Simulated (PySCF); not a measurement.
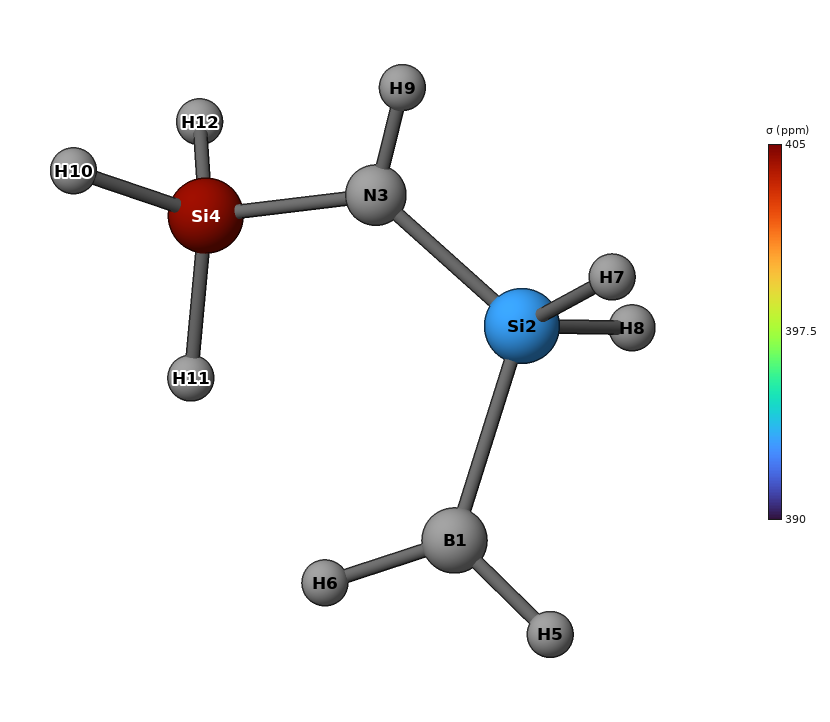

Atoms are coloured by their isotropic NMR shieldings (Si only, the others grey). The computed structure is the end point of a PBE0-D3(BJ)/def2-SVP optimisation. No frequency run is at hand to confirm it as a minimum. Method: GIAO PBE0/pcSseg-1 NMR shielding, non-relativistic, IEF-PCM dichloromethane (PySCF 2.14.0).

Give the isotropic NMR shieldings of the Si atoms atom by atom.

```json
{"atom": "Si2", "σ (ppm)": "393.2"}
{"atom": "Si4", "σ (ppm)": "404.4"}
```

Run time: the PBE0/pcSseg-1 NMR shielding run behind this (12 atoms in its input) took 20 s (wall time) on one thread of Intel Xeon at 2.5 GHz, with a peak memory of 0.64 GiB. The host was shared with other jobs.
